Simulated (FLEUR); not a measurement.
## 1 ML Ni on Pt(001), 3 substrate layers: anisotropy by force theorems

Aim: the anisotropy of 1 ML Ni on Pt(001), 3 substrate layers from single passes in the potential of one collinear state.

Program: FLEUR MaX-R8.1. Level of theory: PBE; all-electron FLAPW film, Dirac cores, scalar-relativistic bands. Results are calculated unless marked as measured.

**1. The structure**

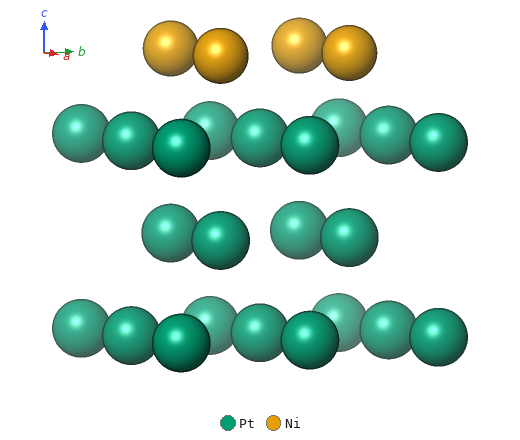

Start, viewed from the side, with the c axis up; platinum teal, nickel orange. 2×2×1 cells are drawn. Some periodic images of atoms are drawn too.

The cell holds 4 atoms: 3 Pt and 1 Ni. Cell: a = 2.773 Å, b = 2.773 Å, c = 19.816 Å, α = 90.0°, β = 90.0°, γ = 90.0°. Vacuum lies along c.

Coordinates:

```xyz
4
Lattice="2.7731 0.0000 0.0000 0.0000 2.7731 0.0000 0.0000 0.0000 19.8163" Properties=species:S:1:pos:R:3
Pt    0.0000    0.0000    7.0000
Pt    1.3866    1.3866    8.9609
Pt    0.0000    0.0000   10.9218
Ni    1.3866    1.3866   12.6768
```

It is built of layers of Pt (space group 225) and Ni (space group 225).

**2. The magnetic state**

The force theorems are single passes in this state's potential, so it has to be converged first.

No symmetry is used, so that later steps may turn the spins freely; k and −k are joined. FLEUR takes the sheet as a true film: the images along c are dropped, heights are typed in bohr, and the vacuum on both sides is semi-infinite. inpgen writes inp.xml from crystal.txt; cutoffs, mixing, functional, smearing and local orbitals are then set in the file. The k list scf (kpts.xml, not shown) is a Γ-centred 10×10×1 mesh; where the ranks do not divide the number of points, some are split in two of half the weight.

File inp.xml:

```
<?xml version="1.0" encoding="UTF-8" standalone="no"?>
<fleurInput fleurInputVersion="0.39">
   <comment>
      NiPt3
   </comment>
   <calculationSetup>
      <cutoffs Kmax="3.6" Gmax="10.8" GmaxXC="10.8" numbands="0"/>
      <scfLoop itmax="140" minDistance="0.00002" maxIterBroyd="15" imix="Anderson" alpha="0.03" precondParam="0.0" spinf="2.0" sdNocoIR="T"/>
      <coreElectrons ctail="F" frcor="F" kcrel="0" coretail_lmax="0"/>
      <xcFunctional name="pbe" relativisticCorrections="F"/>
      <magnetism jspins="2" l_noco="F" l_ss="F">
         <qss>0.0 0.0 0.0</qss>
         <mtNocoParams l_mperp="F" l_mtNocoPot="F" l_relaxSQA="F" mag_mixing_scheme="0" mix_RelaxWeightOffD="1.0" l_constrained="F" mix_constr="1.0"/>
         <sourceFreeMag l_sourceFree="F" l_scaleMag="F" mag_scale="1.0"/>
      </magnetism>
      <soc l_soc="F" theta="0.0" phi="0.0" spav="F"/>
      <expertModes spex="0" secvar="F"/>
      <geometryOptimization l_f="F" forcealpha="1.0" forcemix="BFGS" epsdisp="0.00001" epsforce="0.00001"/>
      <ldaU l_linMix="F" mixParam="0.05" spinf="1.0"/>
   </calculationSetup>
   <cell>
      <bzIntegration valenceElectrons="66.0" mode="hist" fermiSmearingEnergy="0.00183747">
         <kPointListSelection listName="scf"/>
         <xi:include xmlns:xi="http://www.w3.org/2001/XInclude" href="kpts.xml"> </xi:include>
      </bzIntegration>
      <xi:include xmlns:xi="http://www.w3.org/2001/XInclude" href="sym.xml"> </xi:include>
      <filmLattice scale="1.0" dVac="16.25" dTilda="18.75">
         <bravaisMatrixFilm>
            <row-1>    5.2404580976381219     0.0000000000000000</row-1>
            <row-2>    0.0000000000000000     5.2404580976381219</row-2>
         </bravaisMatrixFilm>
         <vacuumEnergyParameters vacuum="1" spinUp="-.25" spinDown="-.25"/>
         <vacuumEnergyParameters vacuum="2" spinUp="-.25" spinDown="-.25"/>
      </filmLattice>
   </cell>
   <atomSpecies>
      <species name="Platinum (Pt)" element="Pt" atomicNumber="78">
         <mtSphere radius="2.36" gridPoints="781" logIncrement="0.017"/>
         <atomicCutoffs lmax="8" lnonsphr="6"/>
         <electronConfig flipSpins="F">
            <coreConfig>(1s1/2) (2s1/2) (2p1/2) (2p3/2) (3s1/2) (3p1/2) (3p3/2) (4s1/2) (3d3/2) (3d5/2) (4p1/2) (4p3/2) (5s1/2) (4d3/2) (4d5/2) (4f5/2) (4f7/2)</coreConfig>
            <valenceConfig>(5p1/2) (5p3/2) (6s1/2) (5d3/2) (5d5/2)</valenceConfig>
            <stateOccupation state="(6s1/2)" spinUp="0.500000" spinDown="0.500000"/>
            <stateOccupation state="(5d3/2)" spinUp="1.800000" spinDown="1.800000"/>
            <stateOccupation state="(5d5/2)" spinUp="2.700000" spinDown="2.700000"/>
         </electronConfig>
         <energyParameters s="6" p="6" d="5" f="5"/>
         <lo type="SCLO" l="1" n="5" eDeriv="0"/>
      </species>
      <species name="Nickel (Ni1.000" element="Ni" atomicNumber="28">
         <mtSphere radius="2.36" gridPoints="781" logIncrement="0.016"/>
         <atomicCutoffs lmax="8" lnonsphr="6"/>
         <electronConfig flipSpins="F">
            <coreConfig>(1s1/2) (2s1/2) (2p1/2) (2p3/2)</coreConfig>
            <valenceConfig>(3s1/2) (3p1/2) (3p3/2) (4s1/2) (3d3/2) (3d5/2)</valenceConfig>
            <stateOccupation state="(3d3/2)" spinUp="1.6" spinDown="1.6"/>
            <stateOccupation state="(3d5/2)" spinUp="2.9" spinDown="1.9"/>
         </electronConfig>
         <energyParameters s="4" p="4" d="3" f="4"/>
         <lo type="SCLO" l="0" n="3" eDeriv="0"/>
         <lo type="SCLO" l="1" n="3" eDeriv="0"/>
      </species>
   </atomSpecies>
   <atomGroups>
      <atomGroup species="Platinum (Pt)">
         <filmPos label="                   1">.0000000000 .0000000000 -5.3637871323</filmPos>
         <force calculate="T" relaxXYZ="TTT"/>
         <nocoParams  alpha="0.0" beta="0.0"/>
      </atomGroup>
      <atomGroup species="Platinum (Pt)">
         <filmPos label="                   2">1.000/2.000 1.000/2.000 -1.6582239731</filmPos>
         <force calculate="T" relaxXYZ="TTT"/>
         <nocoParams  alpha="0.0" beta="0.0"/>
      </atomGroup>
      <atomGroup species="Platinum (Pt)">
         <filmPos label="                   3">.0000000000 .0000000000 2.0473391861</filmPos>
         <force calculate="T" relaxXYZ="TTT"/>
         <nocoParams  alpha="0.0" beta="0.0"/>
      </atomGroup>
      <atomGroup species="Nickel (Ni1.000">
         <filmPos label="                   4">1.000/2.000 1.000/2.000 5.3637871323</filmPos>
         <force calculate="T" relaxXYZ="TTT"/>
         <nocoParams  alpha="0.0" beta="0.0"/>
      </atomGroup>
   </atomGroups>
   <output dos="F" band="F" slice="F">
      <bandDOS minEnergy="-.5*Htr" maxEnergy="0.5*Htr" sigma="0.015" storeEVData="T"/>
      <plotting iplot="0" polar="F">
         <plot TwoD="T" vec1="  1.0  0.0  0.0" vec2="  0.0  1.0  0.0" vec3="  0.0  0.0  1.0" zero="  0.0  0.0 -0.5" file="plot"/>
      </plotting>
      <moessbauerParams electricFieldGradient="F" isomerShift="F" coreHyperfine="F" valenceHyperfine="F"/>
   </output>
</fleurInput>
```

File crystal.txt:

```
NiPt3
&input film=T cartesian=F /
2.77313100000  0.00000000000  0.00000000000
0.00000000000  2.77313100000  0.00000000000
0.00000000000  0.00000000000  1.00000000000
1.8897261246
1.0 1.0 1.0

4
78 0.00000000000  0.00000000000  -5.36378713226
78 0.50000000000  0.50000000000  -1.65822397309
78 0.00000000000  0.00000000000  2.04733918609
28 0.50000000000  0.50000000000  5.36378713226 : 1.000

&kpt div1=10 div2=10 div3=1 gamma=T /
```

The run is started by

```bash
$ OMP_NUM_THREADS=1 inpgen -f crystal.txt -nosym -noco > inpgen.log  # inp.xml is then edited as shown
$ OMP_NUM_THREADS=1 mpirun -n 4 fleur_MPI > fleur.log
```

What it wrote:

```text
Welcome to FLEUR        (www.flapw.de)
      MaX-Release 8.1          (www.max-centre.eu)

 ========== k-point set info ==========
 Selected k-point list: scf
 k-point list type: mesh
 0 x 0 x 0
 Number of k points: 52

 ------------Calculation Setup---------------------------
 Number of MPI-tasks      :            4
 Number of PE/node        :            4
 Number of OMP-threads    :            1
 k-points in parallel     :            4
 pe's per k-point         :            1
 No of k-point loops      :           13
 Eigenvalue solver        :       lapack
 Number of basis functions:          448
 Approximate size of matrices (H+S) per k-point:         0.006 GB
 --------------------------------------------------------
 Iteration:     1   Distance:      34.29320234 me/bohr^3
 Iteration:     2   Distance:      20.22133152 me/bohr^3
 Iteration:     3   Distance:      28.96736407 me/bohr^3
 Iteration:     4   Distance:      13.66534022 me/bohr^3
 Iteration:     5   Distance:      18.58737816 me/bohr^3
 Iteration:     6   Distance:       9.80167483 me/bohr^3
 Iteration:     7   Distance:      14.65781983 me/bohr^3
 Iteration:     8   Distance:      12.93948735 me/bohr^3
 Iteration:     9   Distance:       8.77962517 me/bohr^3
 Iteration:    10   Distance:       7.38782719 me/bohr^3
[... 48 iterations left out ...]
 Iteration:    59   Distance:       0.00019252 me/bohr^3
 Iteration:    60   Distance:       0.00016174 me/bohr^3
 Iteration:    61   Distance:       0.00005439 me/bohr^3
 Iteration:    62   Distance:       0.00004729 me/bohr^3
 Iteration:    63   Distance:       0.00007348 me/bohr^3
 Iteration:    64   Distance:       0.00003067 me/bohr^3
 Iteration:    65   Distance:       0.00004540 me/bohr^3
 Iteration:    66   Distance:       0.00005152 me/bohr^3
 Iteration:    67   Distance:       0.00004353 me/bohr^3
 Iteration:    68   Distance:       0.00000504 me/bohr^3

 ********************************************************************
 Run finished successfully
 Stop message:
   all done
 ********************************************************************

--- out.xml (last complete iteration) ---
<iteration numberForCurrentRun="   68" overallNumber="   68">
         [... left out ...]
         <bandgap value="0.0000000001" units="eV"/>
         <sumValenceSingleParticleEnergies value="-71.7840634214" units="Htr"/>
         <FermiEnergy value="-0.1719824739" units="Htr"/>
         <valenceDensity>
            <mtCharges spin="1">
               <mtCharge atomType="1" total="6.9622096" s="0.1982801" p="3.0788492" d="3.6686510" f="0.0129791"/>
               <mtCharge atomType="2" total="7.0599985" s="0.1981787" p="3.1257478" d="3.7089109" f="0.0218772"/>
               <mtCharge atomType="3" total="7.1469304" s="0.2075466" p="3.1257582" d="3.7897363" f="0.0191907"/>
               <mtCharge atomType="4" total="8.9076603" s="1.1924471" p="3.1270429" d="4.5751681" f="0.0096291"/>
            </mtCharges>
            <mtCharges spin="2">
               <mtCharge atomType="1" total="6.9589191" s="0.2002195" p="3.0808607" d="3.6615923" f="0.0128400"/>
               <mtCharge atomType="2" total="6.9358544" s="0.1997267" p="3.1282905" d="3.5807846" f="0.0218911"/>
               <mtCharge atomType="3" total="6.8487330" s="0.2093348" p="3.1318344" d="3.4830865" f="0.0198651"/>
               <mtCharge atomType="4" total="8.0828027" s="1.1935559" p="3.1330895" d="3.7433683" f="0.0095176"/>
            </mtCharges>
            <spinDependentCharge spin="1" total="33.5966875" interstitial="3.4154824" mtSpheres="30.0767988" vacuum1="0.0387524" vacuum2="0.0656539"/>
            <spinDependentCharge spin="2" total="32.4033129" interstitial="3.4657597" mtSpheres="28.8263092" vacuum1="0.0455715" vacuum2="0.0656725"/>
            <totalCharge value="66.0000003564"/>
         </valenceDensity>
         [... left out ...]
         <allElectronCharges>
            <spinDependentCharge spin="1" total="131.5966875" interstitial="3.4187658" mtSpheres="128.0735154" vacuum1="0.0387524" vacuum2="0.0656539"/>
            <spinDependentCharge spin="2" total="130.4033129" interstitial="3.4690417" mtSpheres="126.8230272" vacuum1="0.0455715" vacuum2="0.0656725"/>
            <totalCharge value="262.0000003932"/>
         </allElectronCharges>
         <magneticMomentsInMTSpheres units="muBohr">
            <globalMagMoment atomType="1" vec="0.00000   0.00000   0.00329"/>
            <localMagMoment atomType="1" vec="0.00000   0.00000   0.00329"/>
            <globalMagMoment atomType="2" vec="0.00000   0.00000   0.12414"/>
            <localMagMoment atomType="2" vec="0.00000   0.00000   0.12414"/>
            <globalMagMoment atomType="3" vec="0.00000   0.00000   0.29820"/>
            <localMagMoment atomType="3" vec="0.00000   0.00000   0.29820"/>
            <globalMagMoment atomType="4" vec="0.00000   0.00000   0.82486"/>
            <localMagMoment atomType="4" vec="0.00000   0.00000   0.82486"/>
         </magneticMomentsInMTSpheres>
         <moessbauerParams unitsHFF="kG" unitsIS="e/bohr^3" unitsEFG="Htr/bohr^2">
         </moessbauerParams>
         <totalEnergy value="   -56860.9394170676" units="Htr">
            <sumOfEigenvalues value="   -35006.0415518046">
               <coreElectrons value="-34934.2574883833"/>
               <valenceElectrons value="-71.7840634214"/>
            </sumOfEigenvalues>
            <densityCoulombPotentialIntegral value="-98397.7963359840"/>
            <densityEffectivePotentialIntegral value="-99883.1378457910"/>
            <chargeDenXCDenIntegral value="-1135.4650933230"/>
            <FockExchangeEnergyValence value="0.0000000000"/>
            <FockExchangeEnergyCore value="0.0000000000"/>
            <atomTypeDependentContributions atomType="1">
               <electronNucleiInteractionDifferentMTs value="23166.1661817119"/>
               <MadelungTerm value="-26.3026546658"/>
            </atomTypeDependentContributions>
            <atomTypeDependentContributions atomType="2">
               <electronNucleiInteractionDifferentMTs value="23167.4404103931"/>
               <MadelungTerm value="-24.0919421022"/>
            </atomTypeDependentContributions>
            <atomTypeDependentContributions atomType="3">
               <electronNucleiInteractionDifferentMTs value="23167.3119868027"/>
               <MadelungTerm value="-24.1819213055"/>
            </atomTypeDependentContributions>
            <atomTypeDependentContributions atomType="4">
               <electronNucleiInteractionDifferentMTs value="1824.2137841055"/>
               <MadelungTerm value="-3.9635686523"/>
            </atomTypeDependentContributions>
            <tkbTimesEntropy value="0.0022339403"/>
            <freeEnergy value="-56860.9416510079"/>
            <extrapolationTo0K value="-56860.9405340377"/>
         </totalEnergy>
         <densityConvergence units="me/bohr^3">
            <chargeDensity spin="1" distance="0.0000012802"/>
            <chargeDensity spin="2" distance="0.0000047773"/>
            <overallChargeDensity distance="0.0000050355"/>
            <spinDensity distance="0.0000048546"/>
         </densityConvergence>
      </iteration>
```

It took 6.6 min on 4 MPI ranks of Arm Neoverse V1, shared host; peak memory 1 GiB; 26 min of CPU time.

Spin moment in the muffin-tin sphere by atom:

```csv
atom,spin moment in the muffin-tin sphere (μB)
Pt1,0.003
Pt2,0.124
Pt3,0.298
Ni4,0.825
```

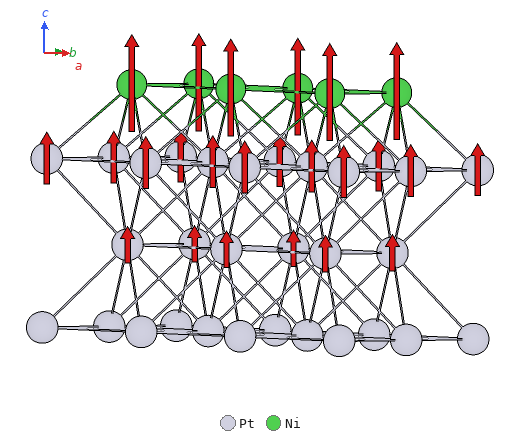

Spin moment in the muffin-tin sphere as arrows, the longest 0.825 μB. Up and down stand for the sign. Arrows give size and sign along the axis of quantisation, drawn up and down the page. Each arrow also spans its atom, so small moments look longer than they are. 3×2×1 cells are drawn. Some periodic images of atoms are drawn too.

Read from the output:

```yaml
free_energy: -1547265.0456 eV
program_s_band_gap_on_this_mesh_in_a_metal_only_a_level_spacing: 1.00e-10 eV
magnetization: 1.193 μB
final_state: ferromagnetic
```

After 68 cycles the largest moment stands at 0.825 μB.

**3. Energy against the direction of the moments, rung 1**

Anisotropy is a small difference, so it is taken from sums over occupied states at a frozen potential, where most errors cancel.

One pass with spin–orbit coupling for each direction, from the saved density. The k list mae (kpts.xml, not shown) is a Γ-centred 18×18×1 mesh.

inp.xml, as its differences from that of step 2:

```diff
@@ -6,4 +6,4 @@
    <calculationSetup>
-      <cutoffs Kmax="3.6" Gmax="10.8" GmaxXC="10.8" numbands="0"/>
-      <scfLoop itmax="140" minDistance="0.00002" maxIterBroyd="15" imix="Anderson" alpha="0.03" precondParam="0.0" spinf="2.0" sdNocoIR="T"/>
+      <cutoffs Kmax="3.6" Gmax="10.8" GmaxXC="10.8" numbands="146"/>
+      <scfLoop itmax="1" minDistance="0.00002" maxIterBroyd="15" imix="Anderson" alpha="0.03" precondParam="0.0" spinf="2.0" sdNocoIR="T"/>
       <coreElectrons ctail="F" frcor="F" kcrel="0" coretail_lmax="0"/>
@@ -15,3 +15,3 @@
       </magnetism>
-      <soc l_soc="F" theta="0.0" phi="0.0" spav="F"/>
+      <soc l_soc="T" theta="0.0" phi="0.0" spav="F"/>
       <expertModes spex="0" secvar="F"/>
@@ -22,3 +22,3 @@
       <bzIntegration valenceElectrons="66.0" mode="hist" fermiSmearingEnergy="0.00183747">
-         <kPointListSelection listName="scf"/>
+         <kPointListSelection listName="mae"/>
          <xi:include xmlns:xi="http://www.w3.org/2001/XInclude" href="kpts.xml"> </xi:include>
@@ -92,2 +92,5 @@
    </output>
+   <forceTheorem>
+      <MAE theta="0.0 1.5707963 1.5707963 0.7853982" phi="0.0 0.0 1.5707963 0.0"/>
+   </forceTheorem>
 </fleurInput>
```

The run is started by

```bash
$ OMP_NUM_THREADS=1 mpirun -n 4 fleur_MPI -warn_only > fleur.log
```

What it wrote:

```text
[banner, memory and clock lines left out]
Welcome to FLEUR        (www.flapw.de)
      MaX-Release 8.1          (www.max-centre.eu)

 ========== k-point set info ==========
 Selected k-point list: mae
 k-point list type: mesh
 0 x 0 x 0
 Number of k points: 324

 [... set-up left out ...]
 ********************************************************************
 Run finished successfully
 Stop message:
   Forcetheorem MAE
 ********************************************************************

--- out.xml (force theorem) ---
<Forcetheorem_MAE Angles="4" units="Htr">
            <Angle theta="0.0000000" phi="0.0000000" ev-sum="-71.920037672"/>
            <Angle theta="1.5707963" phi="0.0000000" ev-sum="-71.920064257"/>
            <Angle theta="1.5707963" phi="1.5707963" ev-sum="-71.920064257"/>
            <Angle theta="0.7853982" phi="0.0000000" ev-sum="-71.920049663"/>
         </Forcetheorem_MAE>
```

Run time: 3.5 min. Hardware: 4 MPI ranks; peak memory 1.8 GiB.

Anisotropy energies, by row:

```csv
axis,x,y,z,band energy less the first axis' (meV a cell)
z,0,0,1,0
x,1,0,0,-0.7234
y,0,1,0,-0.7234
45 degrees from z toward x,0.7071,0,0.7071,-0.3263
```

Shape anisotropy is not in these numbers.

**4. Energy against the direction of the moments, rung 2**

A second rung shows how far the first can be trusted.

The k list mae (kpts.xml, not shown) is a Γ-centred 28×28×1 mesh.

inp.xml is that of step 3.

What it wrote:

```text
[banner, memory and clock lines left out]
Welcome to FLEUR        (www.flapw.de)
      MaX-Release 8.1          (www.max-centre.eu)

 ========== k-point set info ==========
 Selected k-point list: mae
 k-point list type: mesh
 0 x 0 x 0
 Number of k points: 784

 [... set-up left out ...]
 ********************************************************************
 Run finished successfully
 Stop message:
   Forcetheorem MAE
 ********************************************************************

--- out.xml (force theorem) ---
<Forcetheorem_MAE Angles="4" units="Htr">
            <Angle theta="0.0000000" phi="0.0000000" ev-sum="-71.920058679"/>
            <Angle theta="1.5707963" phi="0.0000000" ev-sum="-71.920076301"/>
            <Angle theta="1.5707963" phi="1.5707963" ev-sum="-71.920076301"/>
            <Angle theta="0.7853982" phi="0.0000000" ev-sum="-71.920067723"/>
         </Forcetheorem_MAE>
```

Wall time 8.6 min (4 MPI ranks); peak memory 3.6 GiB.

Anisotropy energies, by row:

```csv
axis,x,y,z,band energy less the first axis' (meV a cell)
z,0,0,1,0
x,1,0,0,-0.4795
y,0,1,0,-0.4795
45 degrees from z toward x,0.7071,0,0.7071,-0.2461
```

(Part 1 of 2 ends here.)

[Logs and program files are shortened in this print: banners, set-up blocks, solver, clock and traceback lines can be left out without a mark of their own.]

[Logs are printed without paths, hosts, clocks, repeated set-up lines and the standing remarks that a program may print on its own settings, such as how far it seeks lower states.]

[Hosts, paths, dates, database ids (printed as entryN), source tags and the programs' standing remarks are cut or masked in the printed files.]

[Where a cell is said to come from a database of computed structures, the database is the Materials Project.]
